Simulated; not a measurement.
# Run report: Si2H8SO, nudged elastic band (part 2 of 2)

Continued. System: Si2H8SO. Method: RKS PBE0-D4/6-31G*. One setting was made poor on purpose. It belongs to a series of runs on one base structure; here: band between the two ends.

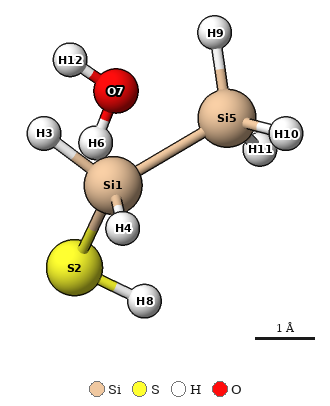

Fig. 1: The starting structure (ball-and-stick view, seen at a tilt; atoms are numbered from 1 in the order of the input).

### The last band as extended XYZ, continued
```
12
Properties=species:S:1:pos:R:3:forces:R:3 image=2 energy=-28753.16228
Si   -0.3995   -0.7569    0.2816   -0.0038   0.0031   0.0073
S     1.7282    0.4891    1.1686   -0.0033   0.0005  -0.0002
H    -1.2276   -1.7795   -0.4678    0.0020   0.0038   0.0004
H    -0.4857   -1.2462    1.6818    0.0002  -0.0007  -0.0019
Si   -1.2882    1.3259   -0.2606    0.0046  -0.0016  -0.0052
H     1.8361   -0.9507   -0.0431   -0.0242  -0.0192  -0.0210
O     1.0953   -1.4202   -0.6444    0.0233   0.0216   0.0159
H     1.9668    1.3758    0.1810    0.0005  -0.0001  -0.0003
H    -0.4182    1.9328   -1.3095   -0.0031   0.0000   0.0024
H    -2.6721    1.2188   -0.8127   -0.0010   0.0002  -0.0002
H    -1.2929    2.2005    0.9408    0.0006  -0.0009   0.0013
H     1.1577   -2.3894   -0.7157    0.0040  -0.0067   0.0016
12
Properties=species:S:1:pos:R:3:forces:R:3 image=3 energy=-28754.13935
Si   -0.5859   -0.9950    0.0895   -0.0786  -0.1187  -0.0920
S     2.0711    0.5689    1.2499    0.1736   0.0538   0.0122
H    -1.6156   -1.8840   -0.5165   -0.1816  -0.0664   0.0041
H    -0.5458   -1.2986    1.5509    0.0005  -0.0156  -0.0486
Si   -1.2036    1.2403   -0.2977    0.0302  -0.0511  -0.0099
H     2.0387   -0.4915    0.3908    0.1056   0.2426   0.2025
O     0.8583   -1.4259   -0.6910   -0.1079   0.0043  -0.0200
H     2.1100    1.4517    0.2367    0.0608   0.0520  -0.0044
H    -0.3031    1.8945   -1.2905    0.0270  -0.0317   0.0008
H    -2.5874    1.2602   -0.8627    0.0232  -0.0077  -0.0047
H    -1.2103    2.0571    0.9483    0.0317  -0.0717   0.0005
H     0.9737   -2.3776   -0.8079   -0.0844   0.0101  -0.0406
12
Properties=species:S:1:pos:R:3:forces:R:3 image=4 energy=-28754.27027
Si   -0.8066   -1.1171    0.0023   -0.0134  -0.0060  -0.0018
S     2.4327    0.7814    1.2334    0.0121   0.0089  -0.0002
H    -1.8071   -1.9030   -0.7824   -0.0056  -0.0017  -0.0082
H    -0.9554   -1.5290    1.4306   -0.0132  -0.0086  -0.0038
Si   -1.1933    1.1757   -0.2724   -0.0001  -0.0033   0.0002
H     2.0352   -0.2374    0.4372   -0.0004   0.0106   0.0006
O     0.7412   -1.4540   -0.5672    0.0036   0.0026  -0.0006
H     2.4867    1.6517    0.2095    0.0086   0.0075  -0.0063
H    -0.3231    1.7109   -1.3585    0.0065  -0.0044   0.0067
H    -2.6149    1.3646   -0.6878   -0.0026   0.0008   0.0048
H    -0.9603    1.9477    0.9765    0.0059  -0.0051  -0.0009
H     0.9648   -2.3915   -0.6212   -0.0014  -0.0015   0.0096
12
Properties=species:S:1:pos:R:3:forces:R:3 image=5 energy=-28754.29566
Si   -0.9168   -1.1479    0.0033   -0.0015  -0.0011  -0.0022
S     2.6542    0.9788    0.9564    0.0034   0.0038  -0.0030
H    -1.7298   -1.8637   -1.0268    0.0025   0.0006  -0.0070
H    -1.3989   -1.6185    1.3375   -0.0084  -0.0030  -0.0035
Si   -1.1965    1.1604   -0.2273   -0.0010  -0.0007   0.0022
H     2.0292   -0.1141    0.4611   -0.0001   0.0026   0.0008
O     0.7157   -1.4963   -0.2029    0.0012  -0.0007   0.0057
H     2.7532    1.5603   -0.2522    0.0027  -0.0010  -0.0068
H    -0.4096    1.6603   -1.3901    0.0006   0.0002   0.0022
H    -2.6435    1.4027   -0.5053   -0.0009   0.0006   0.0036
H    -0.8124    1.9076    0.9982    0.0015  -0.0019   0.0018
H     0.9553   -2.4299   -0.1521    0.0001   0.0006   0.0064
12
Properties=species:S:1:pos:R:3:forces:R:3 image=6 energy=-28754.30642
Si   -0.9360   -1.1514   -0.0224    0.0028  -0.0075  -0.0013
S     2.7076    1.1424    0.6194    0.0060   0.0056  -0.0283
H    -1.4789   -1.7814   -1.2662    0.0076   0.0075   0.0144
H    -1.7154   -1.7167    1.1224    0.0082   0.0071  -0.0135
Si   -1.2009    1.1663   -0.1214   -0.0081  -0.0133   0.0031
H     2.0374   -0.0221    0.4650   -0.0013  -0.0027  -0.0021
O     0.7011   -1.4985    0.1463   -0.0238  -0.0023  -0.0002
H     2.8681    1.3118   -0.7065   -0.0065  -0.0076   0.0300
H    -0.4199    1.7530   -1.2437    0.0073   0.0057  -0.0120
H    -2.6517    1.4034   -0.3853   -0.0083   0.0032  -0.0018
H    -0.8358    1.8265    1.1585    0.0036   0.0044   0.0108
H     0.9245   -2.4333    0.2338    0.0124  -0.0001   0.0009
```

This output came from the following input.

### Input
```yaml
crystal:
  periodic: [false, false, false]
  atoms:
    - { symbol: Si, position_ang: [-0.536522, -0.716427, 0.96438] }
    - { symbol: S, position_ang: [1.488162, -0.583079, 1.746122] }
    - { symbol: H, position_ang: [-0.545627, -2.064466, 0.331335] }
    - { symbol: H, position_ang: [-1.485673, -0.759725, 2.115959] }
    - { symbol: Si, position_ang: [-1.066993, 1.007963, -0.531407] }
    - { symbol: H, position_ang: [1.84873, -0.353005, -0.773224] }
    - { symbol: O, position_ang: [1.284963, -0.280564, -1.559816] }
    - { symbol: H, position_ang: [1.45381, 0.72682, 2.058835] }
    - { symbol: H, position_ang: [-1.423469, 0.489584, -1.876932] }
    - { symbol: H, position_ang: [-2.27576, 1.705371, 0.012528] }
    - { symbol: H, position_ang: [0.027572, 2.011478, -0.590557] }
    - { symbol: H, position_ang: [1.230806, -1.18395, -1.897322] }
basis:
  gaussian: { orbitals: "6-31G*" }
hamiltonian:
  xc: pbe0
  dispersion: d4
neb:
  order_check: false
  images: 5
  f_tol: 0.03
  max_iterations: 60
  spring: 50.0
  final_atoms:
    - { symbol: Si, position_ang: [-0.93602933, -1.15140593, -0.02243724] }
    - { symbol: S, position_ang: [2.70763743, 1.14241686, 0.61940973] }
    - { symbol: H, position_ang: [-1.47885783, -1.78142915, -1.26618669] }
    - { symbol: H, position_ang: [-1.71544841, -1.71667163, 1.12244409] }
    - { symbol: Si, position_ang: [-1.20092326, 1.16632115, -0.12143511] }
    - { symbol: H, position_ang: [2.03738022, -0.02212449, 0.46496087] }
    - { symbol: O, position_ang: [0.70107945, -1.4985073, 0.14633016] }
    - { symbol: H, position_ang: [2.86807613, 1.31182265, -0.70648845] }
    - { symbol: H, position_ang: [-0.41994757, 1.75302512, -1.24366667] }
    - { symbol: H, position_ang: [-2.65170532, 1.40337155, -0.38528685] }
    - { symbol: H, position_ang: [-0.83577594, 1.82645858, 1.1584872] }
    - { symbol: H, position_ang: [0.92451344, -2.4332774, 0.23376996] }
  initial_path:
    images:
      - { positions_ang: [[-0.536522, -0.716427, 0.96438], [1.488162, -0.583079, 1.746122], [-0.545627, -2.064466, 0.331335], [-1.485673, -0.759725, 2.115959], [-1.066993, 1.007963, -0.531407], [1.84873, -0.353005, -0.773224], [1.284963, -0.280564, -1.559816], [1.45381, 0.72682, 2.058835], [-1.423469, 0.489584, -1.876932], [-2.27576, 1.705371, 0.012528], [0.027572, 2.011478, -0.590557], [1.230806, -1.18395, -1.897322]] }
      - { positions_ang: [[-0.51115595, -0.73324264, 0.79844075], [1.5730051, -0.55541672, 1.72048428], [-0.54065031, -2.10616044, 0.26346177], [-1.36199752, -0.77849251, 2.01197148], [-1.10892696, 1.06089575, -0.54466693], [1.84703683, -0.40505044, -0.55515874], [1.17953072, -0.40650604, -1.38324619], [1.52394251, 0.75877769, 1.93825348], [-1.44859527, 0.63424596, -1.91225449], [-2.3284859, 1.68476128, 0.02409466], [-0.05649351, 2.09737637, -0.56559395], [1.23278924, -1.25118826, -1.79588512]] }
      - { positions_ang: [[-0.4857899, -0.75005827, 0.6325015], [1.65784821, -0.52775445, 1.69484657], [-0.53567362, -2.14785487, 0.19558853], [-1.23832203, -0.79726002, 1.90798397], [-1.15086091, 1.11382849, -0.55792687], [1.84534366, -0.45709587, -0.33709348], [1.07409845, -0.53244809, -1.20667638], [1.59407501, 0.79073537, 1.81767195], [-1.47372154, 0.77890793, -1.94757698], [-2.38121179, 1.66415157, 0.03566133], [-0.14055901, 2.18327473, -0.54063091], [1.23477248, -1.31842651, -1.69444823]] }
      - { positions_ang: [[-0.46042385, -0.76687391, 0.46656225], [1.74269131, -0.50009217, 1.66920885], [-0.53069692, -2.18954931, 0.1277153], [-1.11464655, -0.81602754, 1.80399645], [-1.19279487, 1.16676124, -0.5711868], [1.84365048, -0.50914131, -0.11902822], [0.96866617, -0.65839013, -1.03010657], [1.66420752, 0.82269306, 1.69709043], [-1.49884781, 0.92356989, -1.98289947], [-2.43393769, 1.64354185, 0.04722799], [-0.22462452, 2.2691731, -0.51566786], [1.23675572, -1.38566477, -1.59301135]] }
      - { positions_ang: [[-0.61895901, -0.89505125, 0.30356242], [2.06434001, 0.04741084, 1.31927581], [-0.84675056, -2.05350925, -0.3369187], [-1.31491383, -1.11624223, 1.57681233], [-1.19550433, 1.16661454, -0.42126957], [1.90822706, -0.34680237, 0.07563481], [0.8794706, -0.93842919, -0.637961], [2.06549705, 0.98573626, 0.89589747], [-1.13921439, 1.20005497, -1.73648854], [-2.5065269, 1.56348508, -0.09694362], [-0.42834166, 2.12160159, 0.04238383], [1.13267496, -1.73486898, -0.98408424]] }
      - { positions_ang: [[-0.77749417, -1.02322859, 0.14056259], [2.38598872, 0.59491385, 0.96934277], [-1.16280419, -1.9174692, -0.80155269], [-1.51518112, -1.41645693, 1.34962821], [-1.1982138, 1.16646785, -0.27135234], [1.97280364, -0.18446343, 0.27029784], [0.79027502, -1.21846825, -0.24581542], [2.46678659, 1.14877945, 0.09470451], [-0.77958098, 1.47654004, -1.4900776], [-2.57911611, 1.48342832, -0.24111523], [-0.6320588, 1.97403009, 0.60043551], [1.0285942, -2.08407319, -0.37515714]] }
      - { positions_ang: [[-0.93602933, -1.15140593, -0.02243724], [2.70763743, 1.14241686, 0.61940973], [-1.47885783, -1.78142915, -1.26618669], [-1.71544841, -1.71667163, 1.12244409], [-1.20092326, 1.16632115, -0.12143511], [2.03738022, -0.02212449, 0.46496087], [0.70107945, -1.4985073, 0.14633016], [2.86807613, 1.31182265, -0.70648845], [-0.41994757, 1.75302512, -1.24366667], [-2.65170532, 1.40337155, -0.38528685], [-0.83577594, 1.82645858, 1.1584872], [0.92451344, -2.4332774, 0.23376996]] }
```

Launched with:
```bash
dft run input.yaml --threads 2 --pin off --max-ram 3072MiB --backend cpu --events-out ev --progress --plain --runs-dir out
```

### Summary

```tsv
quantity	value
outcome	converged
highest image above the start	1.068 eV
highest image above the end	1.144 eV
hardware	2 threads of Arm Neoverse V1, 24 GiB of memory available, shared host
wall time	11 min (CPU time 21 min)
peak memory	0.2 GiB
```

### Remarks

A deliberately poor setting: spring. Whether the highest image is a saddle point, and of what order, was not checked.
